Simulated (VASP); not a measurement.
# Band-edge properties of CdBr2

The runs below take CdBr2 at its given cell and follow the band edges through several levels. The cell is generated by rule, not measured, and may not be a known phase.

Main program and level: VASP 6.6.1; PBE; plane waves and PAW (Cd, Br), in the first sound run; inputs show where later runs differ.

The structure was built from a prototype and need not be the compound's stable phase.

### Step 1. Set-up

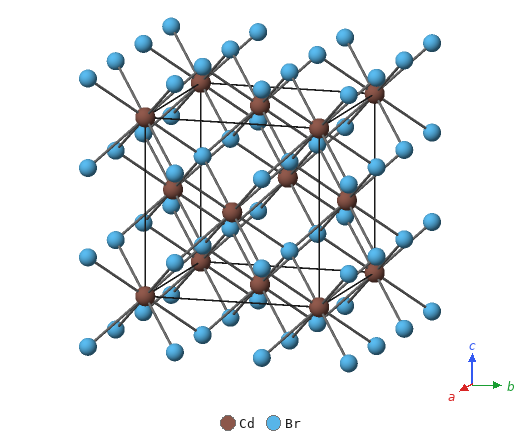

The cell as given, slightly off an axis (cadmium brown, bromine blue). This picture shows the conventional cell, with its axes. Some periodic images of atoms are drawn too.

Structure file:

```xyz
3
Lattice="0.0000 3.4946 3.4946 3.4946 0.0000 3.4946 3.4946 3.4946 0.0000" Properties=species:S:1:pos:R:3 pbc="T T T"
Cd    0.0000    0.0000    0.0000
Br    1.7473    1.7473    1.7473
Br    5.2419    5.2419    5.2419
```

### Step 2. Relaxation of the atoms

The cell is kept as given; the atoms are relaxed first, so that no residual force shifts the band edges.

The input, INCAR:

```
SYSTEM = CdBr2
PREC = Accurate
ENCUT = 400
EDIFF = 1E-06
NELM = 100
ISMEAR = 0
SIGMA = 0.02
LREAL = .FALSE.
ALGO = Normal
GGA = PE
NBANDS = 19
LORBIT = 11
LWAVE = .FALSE.
LCHARG = .FALSE.
KPAR = 4
IBRION = 2
NSW = 40
ISIF = 2
EDIFFG = -0.005
```

The input, POSCAR:

```
CdBr2
1.0
    0.0000000000      3.4945900000      3.4945900000
    3.4945900000      0.0000000000      3.4945900000
    3.4945900000      3.4945900000      0.0000000000
Cd Br
1 2
Direct
    0.0000000000      0.0000000000      0.0000000000
    0.2500000000      0.2500000000      0.2500000000
    0.7500000000      0.7500000000      0.7500000000
```

The input, KPOINTS:

```
Automatic mesh
0
Gamma
8 8 8
0 0 0
```

Potentials, in the order of the species: Cd and Br (PBE family, release 64).

Started as:

```sh
$ mpirun -np 4 vasp_std
```

The log of the run:

```text
[banner, memory and clock lines left out]
running    4 mpi-ranks, on    1 nodes
 distrk:  each k-point on    1 cores,    4 groups
 distr:  one band on    1 cores,    1 groups

 POSCAR found type information on POSCAR CdBr
 POSCAR found :  2 types and       3 ions
 LDA part: xc-table for (Slater+PW92), standard interpolation
 POSCAR, INCAR and KPOINTS ok, starting setup
 FFT: planning ... GRIDC
 FFT: planning ... GRID_SOFT
 FFT: planning ... GRID
 WAVECAR not read
 entering main loop
       N       E                     dE             d eps       ncg     rms          rms(c)
DAV:   1     0.153099771132E+03    0.15310E+03   -0.10781E+04  1126   0.977E+02
DAV:   2     0.259889739377E+01   -0.15050E+03   -0.14600E+03  1363   0.255E+02
DAV:   3    -0.642725851365E+01   -0.90262E+01   -0.89985E+01  1245   0.621E+01
DAV:   4    -0.649596177536E+01   -0.68703E-01   -0.68685E-01  1263   0.572E+00
DAV:   5    -0.649645336909E+01   -0.49159E-03   -0.49158E-03  1294   0.474E-01    0.595E+00
DAV:   6    -0.583942885448E+01    0.65702E+00   -0.10193E+00  1191   0.104E+01    0.470E+00
DAV:   7    -0.576899250189E+01    0.70436E-01   -0.31254E-01  1159   0.364E+00    0.225E+00
DAV:   8    -0.576706685210E+01    0.19256E-02   -0.34144E-02  1271   0.199E+00    0.404E-01
DAV:   9    -0.576688772854E+01    0.17912E-03   -0.53360E-03  1202   0.756E-01    0.130E-01
DAV:  10    -0.576682048600E+01    0.67243E-04   -0.62733E-04  1206   0.262E-01    0.483E-02
DAV:  11    -0.576684613142E+01   -0.25645E-04   -0.17720E-04  1203   0.123E-01    0.204E-02
DAV:  12    -0.576683854863E+01    0.75828E-05   -0.32247E-05  1226   0.499E-02    0.679E-03
DAV:  13    -0.576683853847E+01    0.10166E-07   -0.12649E-06   990   0.882E-03
   1 F= -.57668385E+01 E0= -.57668385E+01  d E =-.576684E+01
 curvature:   0.00 expect dE= 0.000E+00 dE for cont linesearch  0.000E+00
 trial: gam= 0.00000 g(F)=  0.114E-46 g(S)=  0.000E+00 ort = 0.000E+00 (trialstep = 0.100E+01)
 search vector abs. value=  0.100E-09
 reached required accuracy - stopping structural energy minimisation
```

Elapsed: 15 s, on 4 MPI ranks of AMD EPYC 7R43, shared host; peak memory 0.65 GiB.

The logs omit lines about the potential files and the build; timing stands in the text.

From OUTCAR (step 2):

```text
ion  position               nearest neighbor table
   1  0.000  0.000  0.000-   3 3.03   3 3.03   3 3.03   2 3.03   3 3.03   2 3.03   2 3.03   2 3.03

  LATTYP: Found a face centered cubic cell.
 ALAT       =     6.9891800000

 Subroutine GETGRP returns: Found 48 space group operations
 (whereof 48 operations were pure point group operations)

The static configuration has the point symmetry O_h .

 Found     29 irreducible k-points:

   k-points           NKPTS =     29   k-points in BZ     NKDIM =     29   number of bands    NBANDS=     19

   dimension x,y,z NGX =    32 NGY =   32 NGZ =   32
   dimension x,y,z NGXF=    64 NGYF=   64 NGZF=   64

   ENCUT  =  400.0 eV  29.40 Ry    5.42 a.u.   8.06  8.06  8.06*2*pi/ulx,y,z

   NELECT =      26.0000    total number of electrons

 k-points in reciprocal lattice and weights: Automatic mesh
   0.00000000  0.00000000  0.00000000       0.002
   0.12500000  0.00000000  0.00000000       0.016
   0.25000000  0.00000000  0.00000000       0.016
   0.37500000  0.00000000  0.00000000       0.016
   0.50000000  0.00000000  0.00000000       0.008
   0.12500000  0.12500000  0.00000000       0.012
   0.25000000  0.12500000  0.00000000       0.047
   0.37500000  0.12500000  0.00000000       0.047
   0.50000000  0.12500000  0.00000000       0.047
[...]
-0.37500000  0.50000000  0.12500000       0.023
  -0.25000000  0.50000000  0.25000000       0.012

 average (electrostatic) potential at core
       1 -40.3328       2 -63.8563       3 -63.8563

 E-fermi :   0.8238

 k-point     1 :       0.0000    0.0000    0.0000
  band No.  band energies     occupation
    ...
      9      -1.3562      2.00000
     10      -1.3562      2.00000
     11      -0.1592      2.00000
     12      -0.1592      2.00000
     13      -0.1592      2.00000
     14       0.9762      0.00000
     15       5.4802      0.00000
     16       5.4802      0.00000
     17       5.4802      0.00000
     18       8.8673      0.00000
    ...

 k-point     2 :       0.1250    0.0000    0.0000
  band No.  band energies     occupation
    ...
      9      -1.3731      2.00000
     10      -1.3731      2.00000
     11      -0.7150      2.00000
     12      -0.2483      2.00000
     13      -0.2483      2.00000
     14       1.7599      0.00000
     15       5.5624      0.00000
     16       5.6956      0.00000
     17       5.6956      0.00000
     18       9.1125      0.00000
    ...

 k-point     3 :       0.2500    0.0000    0.0000
  band No.  band energies     occupation
    ...
      9      -1.4036      2.00000
     10      -1.4036      2.00000
     11      -1.1883      2.00000
     12      -0.4632      2.00000
     13      -0.4632      2.00000
     14       2.7607      0.00000
     15       6.0696      0.00000
     16       6.2898      0.00000
     17       6.2898      0.00000
     18       9.7645      0.00000
    ...

  Total        0.1041315      0.1041315      0.1041315     -0.0000000      0.0000000      0.0000000
  in kB        1.9546732      1.9546732      1.9546732     -0.0000000      0.0000000      0.0000000
  external PRESSURE =       1.9546732 kB  Pullay stress =       0.0000000 kB

  energy-cutoff  :      400.00
  volume of cell :       85.35
      direct lattice vectors                 reciprocal lattice vectors
     0.000000000  3.494590000  3.494590000    -0.143078301  0.143078301  0.143078301
     3.494590000  0.000000000  3.494590000     0.143078301 -0.143078301  0.143078301
     3.494590000  3.494590000  0.000000000     0.143078301  0.143078301 -0.143078301

 POSITION                                       TOTAL-FORCE (eV/Angst)
 -----------------------------------------------------------------------------------
      0.00000      0.00000      0.00000         0.000000      0.000000     -0.000000
      1.74730      1.74730      1.74730         0.000000     -0.000000     -0.000000
      5.24188      5.24188      5.24188        -0.000000      0.000000      0.000000
 -----------------------------------------------------------------------------------
    total drift:                                0.000000     -0.000000      0.000000

  FREE ENERGIE OF THE ION-ELECTRON SYSTEM (eV)
  ---------------------------------------------------
  free  energy   TOTEN  =        -5.7668385385 eV

  energy  without entropy=       -5.7668385385  energy(sigma->0) =       -5.76683854

 reached required accuracy - stopping structural energy minimisation

 total charge
# of ion       s       p       d       tot
------------------------------------------
    1        0.314   0.163   9.593  10.069
    2        1.622   3.220   0.011   4.853
    3        1.622   3.220   0.011   4.853
--------------------------------------------------
tot          3.557   6.602   9.615  19.775

[... 3 further parts left out ...]
```

CONTCAR:

```
CdBr2
   1.00000000000000
     0.0000000000000000    3.4945900000000001    3.4945900000000001
     3.4945900000000001    0.0000000000000000    3.4945900000000001
     3.4945900000000001    3.4945900000000001    0.0000000000000000
  Cd              Br
     1     2
Direct
     0.0000000000000000    0.0000000000000000    0.0000000000000000
     0.2500000000000000    0.2500000000000000    0.2500000000000000
     0.7500000000000000    0.7500000000000000    0.7500000000000000
```

The gap is read on the k-mesh alone, so it is an upper bound where the band edges lie off the mesh. The run keeps the 48 symmetry operations of its start, so it cannot find a distortion of lower symmetry.

The forces vanish from the start, and no atom moves.

Numbers from this step:

```
SCF cycles                     : 13
electrons                      : 26
bands                          : 19
irreducible k-points           : 29
symmetry operations            : 48
free energy (TOTEN)            : -5.767 eV
Fermi energy                   : 0.8238 eV
pressure                       : 0.1955 GPa
metallic                       : no
valence top at k               : 0.5, 0.5, 0
conduction bottom at k         : 0, 0, 0
least direct gap at k          : 0, 0, 0
gap on the k-mesh              : 0.2496 eV
least direct gap on the k-mesh : 1.135 eV
```

### Step 3. Bands on a dense mesh

A dense even mesh and a path are solved together, since either alone can miss a band edge.

INCAR: that of step 2 with these lines changed.

```diff
@@ -10,3 +10,3 @@
 GGA = PE
-NBANDS = 19
+NBANDS = 26
 LORBIT = 11
@@ -15,5 +15,2 @@
 KPAR = 4
-IBRION = 2
-NSW = 40
 ISIF = 2
-EDIFFG = -0.005
```

POSCAR is that of step 2.

The input, KPOINTS:

```
Automatic mesh
0
Gamma
10 10 10
0 0 0
```

The input, KPOINTS_OPT:

```
Line mode
24
Line-mode
Reciprocal
  0.00000000   0.00000000   0.00000000 GAMMA
  0.50000000   0.00000000   0.50000000 X

  0.50000000   0.00000000   0.50000000 X
  0.50000000   0.25000000   0.75000000 W

  0.50000000   0.25000000   0.75000000 W
  0.37500000   0.37500000   0.75000000 K

  0.37500000   0.37500000   0.75000000 K
  0.00000000   0.00000000   0.00000000 GAMMA

  0.00000000   0.00000000   0.00000000 GAMMA
  0.50000000   0.50000000   0.50000000 L

  0.50000000   0.50000000   0.50000000 L
  0.62500000   0.25000000   0.62500000 U

  0.62500000   0.25000000   0.62500000 U
  0.50000000   0.25000000   0.75000000 W

  0.50000000   0.25000000   0.75000000 W
  0.50000000   0.50000000   0.50000000 L

  0.50000000   0.50000000   0.50000000 L
  0.37500000   0.37500000   0.75000000 K

  0.62500000   0.25000000   0.62500000 U
  0.50000000   0.00000000   0.50000000 X
```

Started as:

```sh
$ mpirun -np 4 vasp_std
```

The log of the run:

```text
[... set-up lines as in an earlier step ...]
 entering main loop
       N       E                     dE             d eps       ncg     rms          rms(c)
DAV:   1     0.151028455865E+03    0.15103E+03   -0.10401E+04  2516   0.721E+02
DAV:   2     0.233176616589E+01   -0.14870E+03   -0.14140E+03  2994   0.203E+02
DAV:   3    -0.644352935311E+01   -0.87753E+01   -0.87343E+01  2932   0.496E+01
DAV:   4    -0.649614692089E+01   -0.52618E-01   -0.52607E-01  2906   0.397E+00
DAV:   5    -0.649645854272E+01   -0.31162E-03   -0.31161E-03  2922   0.301E-01    0.595E+00
DAV:   6    -0.583987007121E+01    0.65659E+00   -0.70192E-01  2668   0.760E+00    0.477E+00
DAV:   7    -0.576928417711E+01    0.70586E-01   -0.26113E-01  2752   0.264E+00    0.221E+00
DAV:   8    -0.576699320086E+01    0.22910E-02   -0.27354E-02  2866   0.139E+00    0.396E-01
DAV:   9    -0.576695831473E+01    0.34886E-04   -0.31726E-03  2840   0.475E-01    0.102E-01
DAV:  10    -0.576690311422E+01    0.55201E-04   -0.59373E-04  2794   0.210E-01    0.616E-02
DAV:  11    -0.576692867615E+01   -0.25562E-04   -0.61698E-05  2648   0.519E-02    0.129E-02
DAV:  12    -0.576692555009E+01    0.31261E-05   -0.10521E-05  2798   0.206E-02    0.613E-03
DAV:  13    -0.576692537624E+01    0.17385E-06   -0.72766E-07  2264   0.489E-03
   1 F= -.57669254E+01 E0= -.57669254E+01  d E =-.633904E-20
 Start KPOINTS_OPT (optional k-point list driver)
k-point batch [1-47\240]
       N       E                     dE             ncg
DAV:   1     0.872833638598E+03   -0.22546E+05     2540
DAV:   2    -0.595569171601E+04   -0.68285E+04     2950
DAV:   3    -0.635909736113E+04   -0.40341E+03     2970
DAV:   4    -0.636152826633E+04   -0.24309E+01     2876
DAV:   5    -0.636154320761E+04   -0.14941E-01     2872
DAV:   6    -0.636154337367E+04   -0.16606E-03     2984
DAV:   7    -0.636154337588E+04   -0.22046E-05     2346
DAV:   8    -0.636154337604E+04   -0.16688E-06     2064
[...]
k-point batch [236-240\240]
       N       E                     dE             ncg
DAV:   1     0.268833428440E+05   -0.30955E+04      268
DAV:   2     0.261528189699E+05   -0.73052E+03      330
DAV:   3     0.261076701313E+05   -0.45149E+02      320
DAV:   4     0.261073828853E+05   -0.28725E+00      288
DAV:   5     0.261073810864E+05   -0.17988E-02      280
DAV:   6     0.261073810656E+05   -0.20794E-04      310
DAV:   7     0.261073810654E+05   -0.29185E-06      252
```

It took 90 s on 4 MPI ranks; peak memory 0.86 GiB; 5.9 min of CPU time.

From OUTCAR (step 3):

```text
The static configuration has the point symmetry O_h .

 Found     47 irreducible k-points:

   k-points           NKPTS =     47   k-points in BZ     NKDIM =     47   number of bands    NBANDS=     26

   NELECT =      26.0000    total number of electrons

 E-fermi :   0.8578

 k-point     1 :       0.0000    0.0000    0.0000
  band No.  band energies     occupation
    ...
      9      -1.3562      2.00000
     10      -1.3562      2.00000
     11      -0.1592      2.00000
     12      -0.1592      2.00000
     13      -0.1592      2.00000
     14       0.9764      0.00000
     15       5.4803      0.00000
     16       5.4803      0.00000
     17       5.4803      0.00000
     18       8.8673      0.00000
    ...

 k-point     2 :       0.1000    0.0000    0.0000
  band No.  band energies     occupation
    ...
      9      -1.3675      2.00000
     10      -1.3675      2.00000
     11      -0.5814      2.00000
     12      -0.2173      2.00000
     13      -0.2173      2.00000
     14       1.5445      0.00000
     15       5.5252      0.00000
     16       5.6191      0.00000
     17       5.6191      0.00000
     18       9.0258      0.00000
    ...

  Total        0.1053647      0.1053647      0.1053647      0.0000000     -0.0000000      0.0000000
  in kB        1.9778208      1.9778208      1.9778208      0.0000000     -0.0000000      0.0000000
  external PRESSURE =       1.9778208 kB  Pullay stress =       0.0000000 kB

 POSITION                                       TOTAL-FORCE (eV/Angst)
 -----------------------------------------------------------------------------------
      0.00000      0.00000      0.00000         0.000000      0.000000      0.000000
      1.74730      1.74730      1.74730         0.000000     -0.000000     -0.000000
      5.24188      5.24188      5.24188        -0.000000     -0.000000      0.000000
 -----------------------------------------------------------------------------------
    total drift:                                0.000000     -0.000000      0.000000

  FREE ENERGIE OF THE ION-ELECTRON SYSTEM (eV)
  ---------------------------------------------------
  free  energy   TOTEN  =        -5.7669253762 eV

  energy  without entropy=       -5.7669253762  energy(sigma->0) =       -5.76692538

 total charge
# of ion       s       p       d       tot
------------------------------------------
    1        0.314   0.163   9.593  10.069
    2        1.622   3.219   0.011   4.853
    3        1.622   3.219   0.011   4.853
--------------------------------------------------
tot          3.557   6.602   9.615  19.775

[... 6 parts as in an earlier step ...]

[... 6 further parts left out ...]
```

Numbers from this step:

| Quantity | Value |
| --- | --- |
| bands | 26 |
| irreducible k-points | 47 |
| Fermi energy | 0.8578 eV |
| pressure | 0.1978 GPa |
| least gap on mesh and path | 0.2497 eV |
| least direct gap on mesh and path | 1.136 eV |
| valence top at k | 0.5, 0, 0.5 |

Electronic bands along the path, in eV, zero at the valence-band top; v1 is the highest filled band, c1 the lowest empty one:

```csv
point,v4,v3,v2,v1,c1,c2,c3,c4
Γ,-2.08,-0.89,-0.89,-0.89,0.25,4.75,4.75,4.75
X,-3.35,-0.17,-0.17,0.00,1.87,5.14,7.93,8.40
W,-2.02,-2.02,-0.15,-0.02,2.44,6.39,6.83,6.83
K,-3.06,-0.95,-0.55,-0.06,2.34,6.29,6.93,7.65
Γ,-2.08,-0.89,-0.89,-0.89,0.25,4.75,4.75,4.75
L,-2.14,-2.14,-1.51,-1.51,2.90,6.81,6.81,6.91
U,-3.06,-0.95,-0.55,-0.06,2.34,6.29,6.93,7.65
W,-2.02,-2.02,-0.15,-0.02,2.44,6.39,6.83,6.83
L,-2.14,-2.14,-1.51,-1.51,2.90,6.81,6.81,6.91
K,-3.06,-0.95,-0.55,-0.06,2.34,6.29,6.93,7.65
jump to U,-3.06,-0.95,-0.55,-0.06,2.34,6.29,6.93,7.65
X,-3.35,-0.17,-0.17,0.00,1.87,5.14,7.93,8.40
```

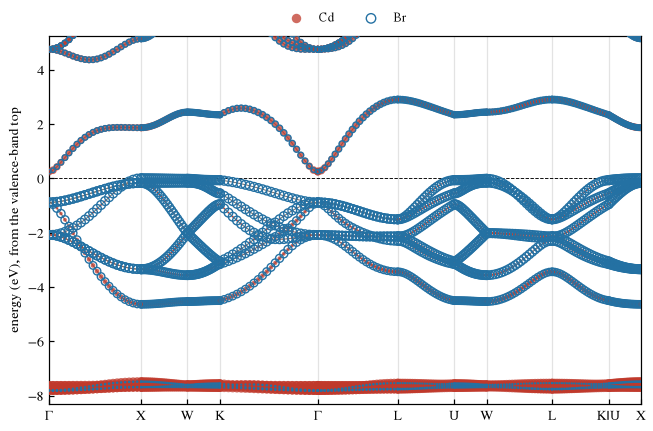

Electronic bands along the path; dots are coloured as in the legend, and their area grows with the weight.

The path shows an indirect gap of 0.25 eV (valence top at X, conduction bottom at Γ). The least direct gap is 1.14 eV.

(Part 1 of 8 ends here.)

[Lines on the potential files, build, host, timing and source positions are cut from VASP's logs without a mark.]

[Logs are printed without paths, hosts, clocks, repeated set-up lines and the standing remarks that a program may print on its own settings, such as how far it seeks lower states.]

[Hosts, paths, dates, database ids (printed as entryN), source tags and the programs' standing remarks are cut or masked in the printed files.]

[In band tables of VASP the shares of atoms and orbitals are scaled to a sum of 1 inside the atoms' spheres.]
